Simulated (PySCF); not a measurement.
C$_{4}$H$_{9}$F$_{3}$Si$_{2}$

The calculation's input:

```
{"job": {"kind": "nmr", "xc": "PBE0", "basis": "pcSseg-1"}, "charge": 0, "multiplicity": 1}
C      2.840143    -0.981072    -0.454761
C      2.195078     0.057486     0.057368
Si     0.341218     0.114242     0.378148
C     -0.707248    -0.959975    -0.769323
Si    -2.607078    -0.737084    -0.653335
C     -0.149000     1.964284    -0.007838
F      0.751573     2.856856     0.455706
F     -1.329872     2.311951     0.548117
F     -0.275078     2.219732    -1.328040
H      2.327017    -1.886482    -0.735532
H      3.906448    -0.974972    -0.618315
H      2.770773     0.938754     0.317983
H      0.022444    -0.025926     1.803671
H     -0.406762    -0.770444    -1.801456
H     -0.467152    -2.004411    -0.572386
H     -3.017463    -0.961566     0.733454
H     -3.219170    -1.750280    -1.519287
H     -2.984631     0.595226    -1.110590
```

Run with:

```sh
OMP_NUM_THREADS=1 python probes_run.py task.json out
```

Geometry: GFN2-xTB.

All numbers below come from PBE0/pcSseg-1, SCF density, gas phase, non-relativistic in PySCF 2.14.0.

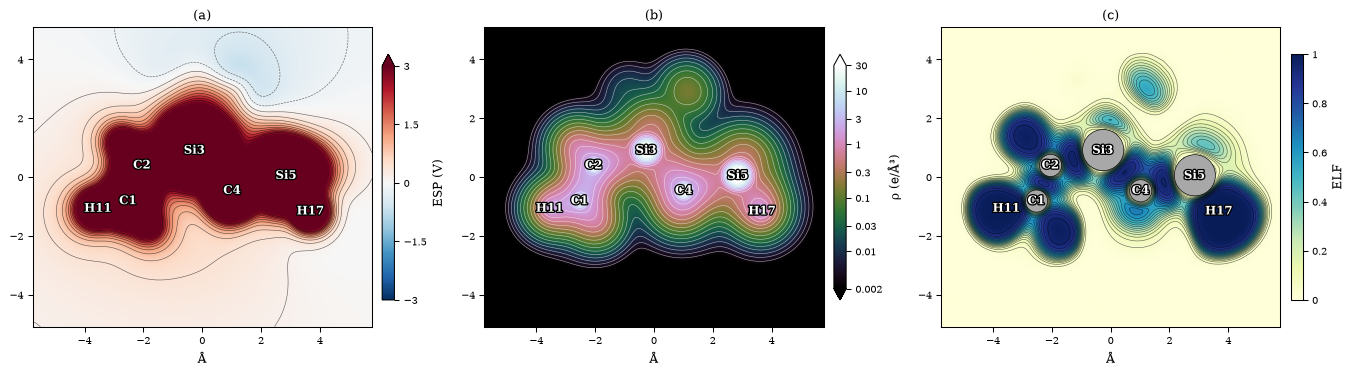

Figure 1. (a) electrostatic potential; (b) electron density; (c) ELF on the plane of atoms C4, Si5 and H17. Grey discs cover the atomic cores in the ELF map.

Q: What do the fields say about this system?

A: Atoms in the plane: C, Si and H.
C–C (1.33 Å): ρ is about 2.3 e/Å³ halfway; the ELF peaks at about 0.90 between the atoms; a multiple bond.
C–Si (1.88 Å): ρ is about 0.95 e/Å³ halfway; the ELF peaks at about 0.95 between the atoms, as expected for a shared electron pair.
C–H (1.08 Å): the density is about 2 e/Å³ at the midpoint; the ELF climbs to about 1 towards the hydrogen, as it does in any bond to H: an ordinary covalent bond to hydrogen.
Si–H (1.47 Å): the density is about 0.8 e/Å³ at the midpoint; the ELF climbs to about 1 towards the hydrogen.
In this plane, outside the dense part of the molecule, the potential is most negative (−0.7 V) near F8, which lies off the plane.

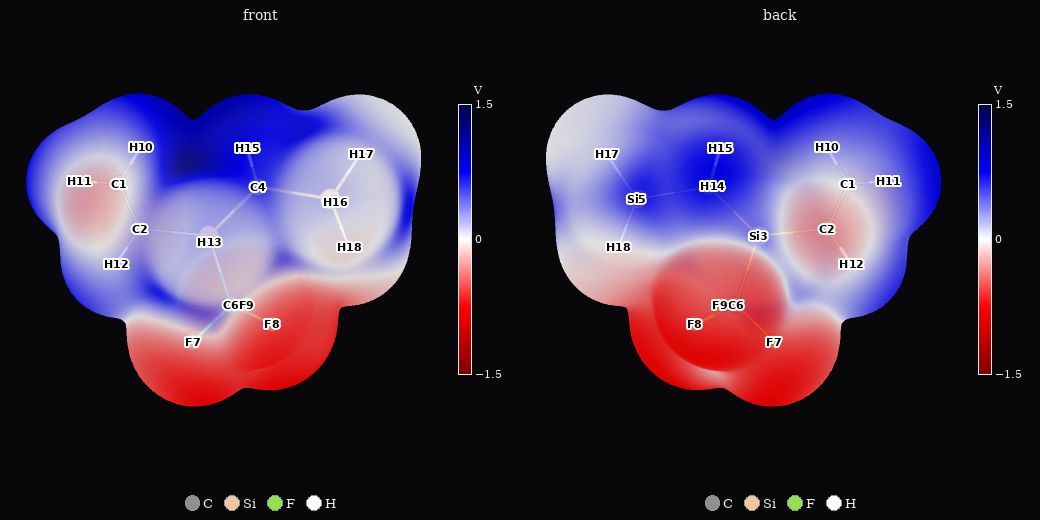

Figure 2. The molecular electrostatic potential painted on the density surface at 0.001 e/bohr³, seen from the front and from behind; red is negative and blue positive.

Q: Which sites attract a positive test charge, and which a negative one?

A: A positive charge is drawn to the negative regions and a negative charge to the positive ones. The most negative region (about −0.8 V) lies over F7, F8 and F9, the most positive (about +1.1 V) over Si3.

The PBE0/pcSseg-1 NMR shielding run behind this (18 atoms in its input) took 2.2 min of wall time on one thread of Intel Xeon at 2.5 GHz, with a peak memory of 0.95 GiB. The host was shared with other jobs.
